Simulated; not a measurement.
# Mg-Sc-Sc-Mg stack of (100) layers: electron–phonon coupling and resistivity

How good a conductor is Mg-Sc-Sc-Mg stack of (100) layers when only phonons scatter, and how much computing does the answer need?

Main program and level: unnamed code; DFT PBEsol, scalar-relativistic, plane waves, PAW; PAW set soft_1.

### 1. The starting structure

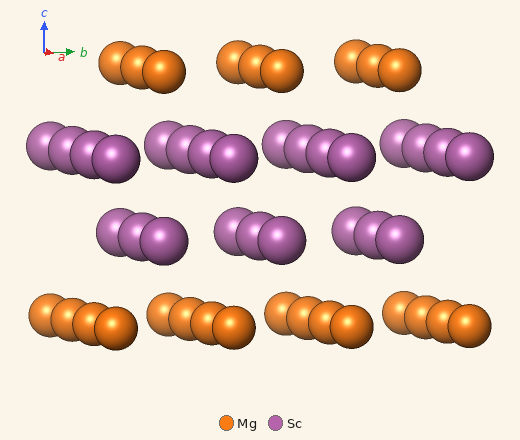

The cell as given, from the side, with the c axis up (magnesium orange, scandium purple). 3×3×1 cells are drawn. Some periodic images of atoms are drawn too.

The cell holds 4 atoms: 2 Mg and 2 Sc. Cell: a = 3.283 Å, b = 3.283 Å, c = 17.965 Å, α = 90.0°, β = 90.0°, γ = 90.0°. Vacuum lies along c.

As a file:

```cif
data_structure
_symmetry_space_group_name_H-M 'P 1'
_symmetry_Int_Tables_number 1
_cell_length_a 3.2834
_cell_length_b 3.2834
_cell_length_c 17.9652
_cell_angle_alpha 90.000
_cell_angle_beta 90.000
_cell_angle_gamma 90.000
_cell_volume 193.68
loop_
_atom_site_label
_atom_site_type_symbol
_atom_site_fract_x
_atom_site_fract_y
_atom_site_fract_z
_atom_site_occupancy
Mg1 Mg 0.00000 0.00000 0.30615 1
Sc2 Sc 0.50000 0.50000 0.43538 1
Sc3 Sc 0.00000 0.00000 0.56462 1
Mg4 Mg 0.50000 0.50000 0.69385 1
```

### 2. Relaxation

Lattice constant and positions set the bands and the force constants, so the cell is relaxed first.

Contents of input.yaml:

```yaml
crystal:
  lattice:
    - [3.28344, 0.0, 0.0]
    - [0.0, 3.28344, 0.0]
    - [0.0, 0.0, 17.96523]
  atoms:
    - { symbol: Mg, position: [0.0, 0.0, 0.3061469] }
    - { symbol: Sc, position: [0.5, 0.5, 0.4353823] }
    - { symbol: Sc, position: [0.0, 0.0, 0.5646177] }
    - { symbol: Mg, position: [0.5, 0.5, 0.6938531] }
  periodic: [true, true, false]
kpoints:
  mp_grid: { grid: [10, 10, 1] }
hamiltonian:
  xc: pbesol
  pseudopotentials: { kind: paw, paw: { folder: soft_1 }, xc_functional: pbe }
scf:
  occupations: { method: gaussian, width: 0.1 }
output:
  forces: true
  stress: true
  eigenvalues: true
relax:
  adjacent_minimum: "off"
  f_tol: 0.005
  max_steps: 80
  cell: { stress_2d_tol: 0.02 }
```

The run is started by

```console
$ dft run input.yaml --threads 4 --pin off --max-ram 12288MiB --backend cpu --events-out ev --progress --plain --runs-dir out
```

Numbers of over 12 decimals in the logs are rounded to 6 here.

The log of the run:

```text
Warning: crystal.periodic: the lattice vector that does not repeat stood 0.000° off the slab's normal, 17.965 Å along it as the deck builds it. The run solves the slab on a vector along the normal, 37.730 Å long, with every atom where it was (on the deck's vector they left 11.00 Å outside them, and the widest stretch free of ions among them is 2.32 Å). A fractional position that the run reports is one of the run's ce [...]
crystal.periodic: the lattice vector that does not repeat stood 0.000° off the slab's normal, 17.965 Å along it as the deck builds it. The run solves the slab on a vector along the normal, 37.730 Å long, with every atom where it was (on the deck's vector they left 11.00 Å outside them, and the widest stretch free of ions among them is 2.32 Å). A fractional position that the run reports is one of the run's cell, which [...]
Engine: dft, aarch64-unknown-linux-gnu
Pseudopotentials: kind: paw
Pseudopotential: Mg, paw, valence charge 10, recommended cutoff 420 eV (normal), soft_1/Mg.paw
Pseudopotential: Sc, paw, valence charge 11, recommended cutoff 420 eV (normal), soft_1/Sc.paw
Functional definition: PBEsol
  exchange = pbesol_x
  correlation = pbesol_c
Crystal: 4 atoms, lattice volume = 406.771 Å³
Basis set: ecut = 420 eV, 8031 PW (Γ), exchange–correlation on 48×48×512 points (8 copies of the dense FFT grid, shifted against one another)
Bands: 26, of which v1, the nominal top of the filled ones, is band 21 counted from 1 (20 counted from 0)
Symmetry: 16 space group operations
Space group: P4/nmm (ITA 129), of the structure as read, at distance tolerance 7.4e-5 Å
k-points: 21 of 100
Non-local potential: Mg, projectors of the file, l = 0: 3, l = 1: 2, l = 2: 1
Non-local potential: Sc, projectors of the file, l = 0: 3, l = 1: 2, l = 2: 3, l = 3: 1
PAW form: soft (Blöchl's): semilocal exchange-correlation on the pseudo side does not see the compensation charge
PAW frozen core: Mg, regenerated for the run's functional, and the local potential with it (the file was generated under x = pbe(κ = 0.804, μ = 0.219515), c = pbe(β = 0.066725))
PAW frozen core: Sc, regenerated for the run's functional, and the local potential with it (the file was generated under x = pbe(κ = 0.804, μ = 0.219515), c = pbe(β = 0.066725))
PAW one-centre angular grid: Mg, 110 points (default); XC on 64 Gauss nodes
PAW one-centre angular grid: Sc, 590 points (default); XC on 64 Gauss nodes
Initial density: superposition of atomic densities (neutral atoms: chi_scale 0, normalization atom)
Initial wavefunctions: pseudopotential atomic-orbital guess
Functional: x = pbesol(κ = 0.804, μ = 0.123457), c = pbesol(β = 0.046)
SCF iter   1: F=—  HF=-8048.573512 eV  |F-HF|=—  |Δ(HF+E_count)|=         —  Δρ=1.81e-2  dr2=2.84e1  ethr=3.10e-3  ⟨swp⟩=9.7  Hψ=3247  notcnv=0
preconditioner: auto → LDOS  [metal: Δε(μ)=0.031 eV  Ē_g=2.807 eV  σ=0.100 eV  W_gap=0.17  n_scr=22 (ndim 8)  ℏωp=5.8 eV  f_vac=0.693  D(μ)=4.14/eV (n_scr^D=16)  β→1.0]
SCF iter   2: F=—  HF=-8046.597905 eV  |F-HF|=—  |Δ(HF+E_count)|=    1.98e0  Δρ=1.46e-2  dr2=1.50e1  ethr=3.10e-3  ⟨swp⟩=5.9  Hψ=1489  notcnv=0  defer=4
SCF iter   3: F=—  HF=-8045.987229 eV  |F-HF|=—  |Δ(HF+E_count)|=   6.11e-1  Δρ=4.24e-3  dr2=9.31e-1  ethr=3.10e-3  ⟨swp⟩=4.3  Hψ=1137  notcnv=0
SCF iter   4: F=—  HF=-8045.933533 eV  |F-HF|=—  |Δ(HF+E_count)|=   5.37e-2  Δρ=1.09e-3  dr2=6.66e-3  ethr=2.22e-3  ⟨swp⟩=3.0  Hψ=778  notcnv=0
SCF iter   5: F=—  HF=-8045.931554 eV  |F-HF|=—  |Δ(HF+E_count)|=   1.98e-3  Δρ=4.37e-4  dr2=1.02e-2  ethr=1.59e-5  ⟨swp⟩=3.3  Hψ=1111  notcnv=0  defer=1
SCF iter   6: F=—  HF=-8045.930949 eV  |F-HF|=—  |Δ(HF+E_count)|=   6.05e-4  Δρ=1.69e-4  dr2=1.04e-3  ethr=1.59e-5  ⟨swp⟩=1.7  Hψ=584  notcnv=0  defer=1
SCF iter   7: F=—  HF=-8045.930912 eV  |F-HF|=—  |Δ(HF+E_count)|=   3.69e-5  Δρ=6.37e-5  dr2=2.03e-4  ethr=2.48e-6  ⟨swp⟩=1.9  Hψ=642  notcnv=0  defer=1
SCF iter   8: F=—  HF=-8045.930899 eV  |F-HF|=—  |Δ(HF+E_count)|=   1.33e-5  Δρ=2.21e-5  dr2=3.12e-6  ethr=4.84e-7  ⟨swp⟩=2.2  Hψ=684  notcnv=0  defer=1
SCF iter   9: F=—  HF=-8045.930917 eV  |F-HF|=—  |Δ(HF+E_count)|=   1.84e-5  Δρ=4.32e-6  dr2=2.57e-7  ethr=7.42e-9  ⟨swp⟩=3.0  Hψ=902  notcnv=0  defer=1
iter 10 did not close the SCF: its close was put off until two iterations running show no level that it waits for move by more than its bar (scf_convergence_deferred on its scf_iter line)
SCF iter  10: F=-8045.930917 eV  HF=-8045.930917 eV  |F-HF|=2.89e-8  |Δ(HF+E_count)|=   1.42e-7  Δρ=1.46e-6  dr2=3.00e-8  ethr=2.38e-10  ⟨swp⟩=11.5  Hψ=3131  notcnv=0
iter 11 did not close the SCF: its close was put off until two iterations running show no level that it waits for move by more than its bar (scf_convergence_deferred on its scf_iter line)
SCF iter  11: F=-8045.930917 eV  HF=-8045.930917 eV  |F-HF|=5.33e-9  |Δ(HF+E_count)|=   4.61e-8  Δρ=3.13e-7  dr2=3.51e-10  ethr=7.15e-11  ⟨swp⟩=2.1  Hψ=1617  notcnv=0
SCF iter  12: F=-8045.930917 eV  HF=-8045.930917 eV  |F-HF|=1.09e-9  |Δ(HF+E_count)|=   4.36e-9  Δρ=1.04e-7  dr2=8.12e-11  ethr=1.00e-12  ⟨swp⟩=1.5  Hψ=1750  notcnv=0
SCF 1 converged in 12 iterations: F = -8045.930917 eV  dr2 = 8.12e-11
  greatest PAW one-centre occupation: 1.000 electrons in one spin orbital (limit 2), on the Mg atom at site 3 (counted from 0), in its partial waves of l = 0
relax step   1: F+E_penalty+E_count = -8045.93091730 eV  Δ(F+E_penalty+E_count) = +0.000e0 eV  max|allowed force component| = 3.418e-1 eV/Å  Δτ_max = 0.0000 Å  P = -3.741 N/m  Ω = 406.771 Å³  fix = [c, alpha, beta]  reactions: c -0.000 N/m  (12 SCF iters, dr2 threshold 1.00e-7 eV, accepted)
Crystal: 4 atoms, lattice volume = 394.764 Å³
Basis set: ecut = 420 eV, 7759 PW (Γ), exchange–correlation on 48×48×512 points (8 copies of the dense FFT grid, shifted against one another)
Initial density: handed on by an earlier stage of this run
Initial wavefunctions: those handed on with the density
SCF iter   1: F=—  HF=-8046.197465 eV  |F-HF|=—  |Δ(HF+E_count)|=         —  Δρ=7.66e-3  dr2=2.66e0  ethr=3.10e-3  ⟨swp⟩=10.8  Hψ=3082  notcnv=0
preconditioner: auto → LDOS  [metal: Δε(μ)=0.022 eV  Ē_g=2.842 eV  σ=0.100 eV  W_gap=0.12  n_scr=22 (ndim 8)  ℏωp=5.9 eV  f_vac=0.709  D(μ)=6.37/eV (n_scr^D=20)  β→1.0]
SCF iter   2: F=—  HF=-8046.059774 eV  |F-HF|=—  |Δ(HF+E_count)|=   1.38e-1  Δρ=2.35e-3  dr2=1.11e-1  ethr=3.10e-3  ⟨swp⟩=2.1  Hψ=802  notcnv=0  defer=7
SCF iter   3: F=—  HF=-8046.053788 eV  |F-HF|=—  |Δ(HF+E_count)|=   5.99e-3  Δρ=7.34e-4  dr2=1.62e-2  ethr=2.63e-4  ⟨swp⟩=2.2  Hψ=718  notcnv=0  defer=11
[...]
Crystal: 4 atoms, lattice volume = 387.925 Å³
Basis set: ecut = 420 eV, 7583 PW (Γ), exchange–correlation on 48×48×512 points (8 copies of the dense FFT grid, shifted against one another)
iter 1 solved again at ethr=2.08e-4 eV; its pass at ethr=3.10e-3 eV (dr2=8.72e-2 eV) is discarded
SCF iter   1: F=—  HF=-8046.085871 eV  |F-HF|=—  |Δ(HF+E_count)|=         —  Δρ=2.06e-3  dr2=8.77e-2  ethr=2.08e-4  ⟨swp⟩=1.8  Hψ=3520  notcnv=0
preconditioner: auto → LDOS  [metal: Δε(μ)=0.031 eV  Ē_g=2.912 eV  σ=0.100 eV  W_gap=0.17  n_scr=22 (ndim 8)  ℏωp=6.0 eV  f_vac=0.707  D(μ)=4.74/eV (n_scr^D=16)  β→1.0]
SCF iter   2: F=—  HF=-8046.075279 eV  |F-HF|=—  |Δ(HF+E_count)|=   1.06e-2  Δρ=7.46e-4  dr2=4.36e-3  ethr=2.08e-4  ⟨swp⟩=2.2  Hψ=702  notcnv=0
SCF iter   3: F=—  HF=-8046.075550 eV  |F-HF|=—  |Δ(HF+E_count)|=   2.70e-4  Δρ=3.66e-4  dr2=1.80e-3  ethr=1.04e-5  ⟨swp⟩=3.0  Hψ=881  notcnv=0
SCF iter   4: F=—  HF=-8046.075156 eV  |F-HF|=—  |Δ(HF+E_count)|=   3.94e-4  Δρ=1.18e-4  dr2=1.82e-4  ethr=4.30e-6  ⟨swp⟩=2.5  Hψ=775  notcnv=0
SCF iter   5: F=—  HF=-8046.075222 eV  |F-HF|=—  |Δ(HF+E_count)|=   6.66e-5  Δρ=2.30e-5  dr2=1.00e-6  ethr=4.33e-7  ⟨swp⟩=2.2  Hψ=667  notcnv=0
SCF iter   6: F=-8046.075225 eV  HF=-8046.075224 eV  |F-HF|=2.52e-7  |Δ(HF+E_count)|=   2.05e-6  Δρ=7.30e-6  dr2=1.20e-7  ethr=9.52e-10  ⟨swp⟩=12.4  Hψ=3168  notcnv=0
SCF 3 converged in 6 iterations: F = -8046.075225 eV  dr2 = 1.20e-7
relax step   3: F+E_penalty+E_count = -8046.07522471 eV  Δ(F+E_penalty+E_count) = -2.227e-2 eV  max|allowed force component| = 2.094e-2 eV/Å  Δτ_max = 0.0433 Å  P = -0.387 N/m  Ω = 387.925 Å³  energy of the carried Pulay correction = +1.041e-4 eV  fix = [c, alpha, beta]  reactions: c -0.000 N/m  (6 SCF iters, dr2 threshold 4.00e-7 eV, accepted)
[...]
relax step   4: F+E_penalty+E_count = -8046.07719279 eV  Δ(F+E_penalty+E_count) = -1.968e-3 eV  max|allowed force component| = 1.365e-2 eV/Å  Δτ_max = 0.0210 Å  P = -0.072 N/m  Ω = 384.225 Å³  energy of the carried Pulay correction = +1.251e-4 eV  fix = [c, alpha, beta]  reactions: c -0.000 N/m  (5 SCF iters, dr2 threshold 1.30e-7 eV, accepted)
[...]
relax step   5: F+E_penalty+E_count = -8046.07732325 eV  Δ(F+E_penalty+E_count) = -1.305e-4 eV  max|allowed force component| = 1.179e-3 eV/Å  Δτ_max = 0.0075 Å  P = +0.001 N/m  Ω = 383.274 Å³  energy of the carried Pulay correction = +1.305e-4 eV  fix = [c, alpha, beta]  reactions: c +0.000 N/m  (6 SCF iters, dr2 threshold 1.16e-8 eV, accepted)
Initial wavefunctions: pseudopotential atomic-orbital guess (no wavefunctions were taken with the density)
iter 1 solved again at ethr=2.22e-6 eV; its pass at ethr=3.10e-3 eV (dr2=9.34e-4 eV) is discarded
SCF iter   1: F=—  HF=-8046.077092 eV  |F-HF|=—  |Δ(HF+E_count)|=         —  Δρ=8.96e-6  dr2=4.64e-8  ethr=2.22e-6  ⟨swp⟩=4.6  Hψ=4867  notcnv=0
eigensolver tolerance schedule: the retry pair's looser diagonalisation over-reported the residual by 20106.27 of it (diagonalisation noise at an unbounded share of the residual, at the tolerance the schedule requests for it); recorded, not acted on — ethr = c·dr2/N_el stays at c = 1.0e-1
preconditioner: auto → LDOS  [metal: Δε(μ)=0.057 eV  Ē_g=2.899 eV  σ=0.100 eV  W_gap=0.31  n_scr=22 (ndim 8)  ℏωp=6.0 eV  f_vac=0.707  D(μ)=4.03/eV (n_scr^D=16)  β→1.0]
SCF iter   2: F=—  HF=-8046.077168 eV  |F-HF|=—  |Δ(HF+E_count)|=   7.53e-5  Δρ=2.47e-6  dr2=8.33e-8  ethr=1.11e-10  ⟨swp⟩=6.6  Hψ=2063  notcnv=0
SCF iter   3: F=—  HF=-8046.077168 eV  |F-HF|=—  |Δ(HF+E_count)|=   7.00e-9  Δρ=7.33e-7  dr2=7.24e-9  ethr=1.11e-10  ⟨swp⟩=1.9  Hψ=648  notcnv=0
SCF iter   4: F=—  HF=-8046.077168 eV  |F-HF|=—  |Δ(HF+E_count)|=   5.91e-9  Δρ=1.80e-7  dr2=9.12e-10  ethr=1.72e-11  ⟨swp⟩=2.6  Hψ=685  notcnv=0
SCF iter   5: F=—  HF=-8046.077168 eV  |F-HF|=—  |Δ(HF+E_count)|=   1.68e-9  Δρ=8.84e-8  dr2=2.25e-10  ethr=2.17e-12  ⟨swp⟩=2.0  Hψ=638  notcnv=0
SCF iter   6: F=—  HF=-8046.077168 eV  |F-HF|=—  |Δ(HF+E_count)|=  1.72e-10  Δρ=2.53e-8  dr2=1.14e-11  ethr=1.00e-12  ⟨swp⟩=1.7  Hψ=585  notcnv=0
SCF iter   7: F=-8046.077168 eV  HF=-8046.077168 eV  |F-HF|=4.46e-11  |Δ(HF+E_count)|=  2.34e-10  Δρ=8.03e-9  dr2=1.20e-13  ethr=1.00e-12  ⟨swp⟩=12.4  Hψ=3112  notcnv=0
SCF 6 converged in 7 iterations: F = -8046.077168 eV  dr2 = 1.20e-13
relax step   6: F+E_penalty+E_count = -8046.07716751 eV  Δ(F+E_penalty+E_count) = +1.557e-4 eV  max|allowed force component| = 1.150e-3 eV/Å  Δτ_max = 0.0000 Å  P = +0.002 N/m  Ω = 383.274 Å³  fix = [c, alpha, beta]  reactions: c +0.000 N/m  stress off target by 2.01e-3 N/m on what of the cell is left free  SCF on the basis re-selected at this cell (its energy is not comparable with the rows above)  (7 SCF iters)
basis re-selected at this cell: Δ(F+E_penalty+E_count) = +1.557e-4 eV, ΔP = +0.001 N/m vs the last step (what re-selecting the basis moved, of the pressure what is left beyond the Pulay correction that the steps carried, after the strain that the cell walked since its last selection, with what the two solves' SCF thresholds leave and, on support functions, any second-order correction that the steps lacked; it is no m [...]
SCF converged after 7 iterations
Free energy (F): -8046.077168 eV
Harris-Foulkes:  -8046.077168 eV  (|F-HF|=4.46e-11)
Internal energy: -8046.056999 eV  (E = F + TS)
E sigma→0 (E₀):  -8046.067083 eV
Entropy (-TS):   -0.020169 eV (-5.042 meV/atom)
Fermi energy:    -3.160456 eV
--- Per-component energies (eV) ---
  E_band       = -1492.595386
  E_kinetic    = 551.353445
  E_local      = -108760.182432  (includes V_loc(G=0)·N_el)
  E_nonlocal   = 681.550460
  E_hartree    = 53370.521403
  E_xc         = -219.436983
  E_vxc        = -273.954014  (∫ρ·V_xc dr)
  E_paw        = -2515.059311  (= ΣΔE_a)
  E_vpaw       = -432.405468  (= ΣTr[D̂ρ^β])
  E_aug_tail   = -0.000220  (compensation charges beyond the density's cutoff)
  E_ewald      = 48844.820865
  E_core_change = 0.375775  (= ΣΔE_core)
  E_smearing   = -0.020169  (= −TS)
  E_closure    = -0.000000  (closes the sum)
  Σ components = -8046.077168   (vs F -8046.077168, Δ=0.00e0)
--- Forces (eV/Å), atoms counted from 1 ---
  atom   1  Mg    -0.00000000     0.00000000     0.00005396
  atom   2  Sc    -0.00000000     0.00000000     0.00115047
  atom   3  Sc     0.00000000     0.00000000    -0.00115047
  atom   4  Mg     0.00000000     0.00000000    -0.00005396
  max |Σ_I F_I| component: 1.36e-20 eV/Å
--- 2D stress c σ (N/m, compression-positive) ---
        0.002013      -0.000000      -0.000000
       -0.000000       0.002013      -0.000000
       -0.000000      -0.000000       0.000000
  P = ½ c Tr σ = 0.0020 N/m
--- Band table (eV; the first three rows and the last of 21) ---
  k-point 0: bands = [... 17 lower, -8.1226, -6.1789, -4.9986, -3.4343, -2.6939, -2.5997, -2.2180, -1.0578, ... 1 higher]
  k-point 1: bands = [... 17 lower, -7.9814, -6.0362, -4.8490, -3.3754, -2.6194, -2.5657, -2.1749, -1.1813, ... 1 higher]
  k-point 2: bands = [... 17 lower, -7.5668, -5.6319, -4.4320, -3.2652, -2.6412, -2.4377, -1.9870, -1.4616, ... 1 higher]
  k-point 20: bands = [... 17 lower, -4.4815, -3.5442, -3.5442, -2.6870, -2.6870, -1.5804, -1.5804, -1.2524, ... 1 higher]
--- Relaxed structure (5 steps of the walk, 5 accepted, 1 SCFs on fresh bases) ---
  F+E_penalty+E_count = -8046.07716751 eV   max|allowed force component| = 1.150e-3 eV/Å   (the final SCF, on the basis selected at the relaxed cell)
  cell:  # Å, volume = 383.2740 Å³
    - [3.187195, 0, 0]
    - [0, 3.187195, 0]
    - [0, 0, 37.730462110852]
  atoms:
    - { symbol: Mg, position: [0, 0, 0.150139] }
    - { symbol: Sc, position: [0.500000, 0.500000, 0.208817] }
    - { symbol: Sc, position: [0, 0, 0.267330] }
    - { symbol: Mg, position: [0.500000, 0.500000, 0.326008] }
```

The job ended after 20 s (4 threads of Arm Neoverse V2, shared host; peak memory 0.77 GiB; 75 s of CPU time).

The steps of the relaxation:

```
step  energy less that of the first step (eV)  largest force component (eV/Å)  volume (Å³)
   1                                   0.0000                          0.3418       406.77
   2                                  -0.1220                          0.3264       394.76
   3                                  -0.1443                          0.0209       387.92
   4                                  -0.1463                          0.0137       384.23
   5                                  -0.1464                          0.0012       383.27
  6*                                  -0.1463                          0.0011       383.27
```

Relaxation steps marked * repeat the geometry before them on a plane-wave basis chosen anew for their cell, so energy and pressure can jump there.

The run keeps the 16 symmetry operations that it works with, so distortions that break them were not tested.

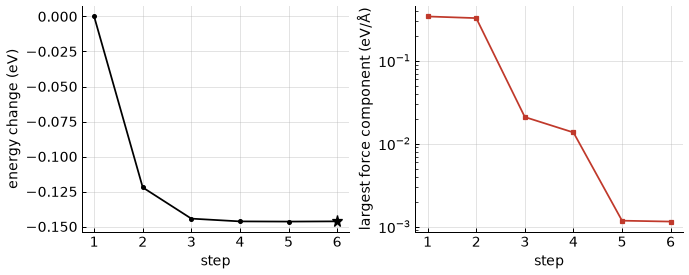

Energy and largest force along the relaxation. Stars mark steps on a basis chosen anew.

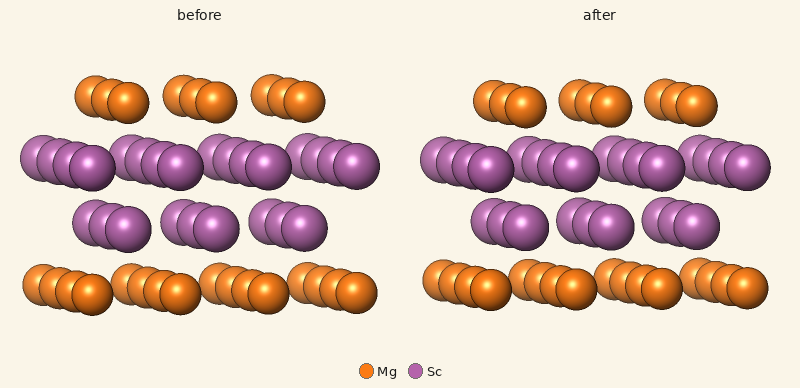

Before and after, at one scale.

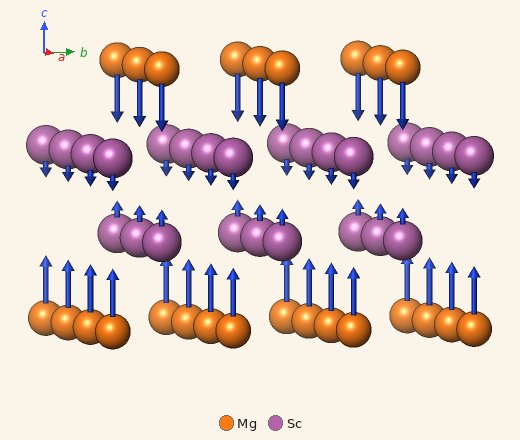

Displacements in the relaxation, exaggerated, measured against the changing cell; the longest in the cell stands for 0.16 Å. 3×3×1 cells are drawn. Some periodic images of atoms are drawn too.

```
cell as run  before  after  change
      a (Å)   3.283  3.187  -2.9 %
      b (Å)   3.283  3.187  -2.9 %
```

The atoms that moved most (Å, along periodic axes as changes of fractional coordinates times the final cell, across vacuum about the mean position):

```
atom     dx     dy      dz  length
 Mg1  0.000  0.000   0.165   0.165
 Mg4  0.000  0.000  -0.165   0.165
 Sc3  0.000  0.000  -0.057   0.057
 Sc2  0.000  0.000   0.057   0.057
```

Final coordinates:

```cif
data_structure
_symmetry_space_group_name_H-M 'P 1'
_symmetry_Int_Tables_number 1
_cell_length_a 3.1872
_cell_length_b 3.1872
_cell_length_c 37.7305
_cell_angle_alpha 90.000
_cell_angle_beta 90.000
_cell_angle_gamma 90.000
_cell_volume 383.27
loop_
_atom_site_label
_atom_site_type_symbol
_atom_site_fract_x
_atom_site_fract_y
_atom_site_fract_z
_atom_site_occupancy
Mg1 Mg 0.00000 0.00000 0.15014 1
Sc2 Sc 0.50000 0.50000 0.20882 1
Sc3 Sc 0.00000 0.00000 0.26733 1
Mg4 Mg 0.50000 0.50000 0.32601 1
```

Numbers from this step:

- metallic on mesh: yes
- gap on the k-mesh: 0 eV

The relaxation ends with a largest force component of 0.0011 eV/Å.

(Part 1 of 3 ends here.)

[Logs are printed without paths, hosts, clocks, repeated set-up lines and the standing remarks that a program may print on its own settings, such as how far it seeks lower states.]

[Hosts, paths, dates, database ids (printed as entryN), source tags and the programs' standing remarks are cut or masked in the printed files.]
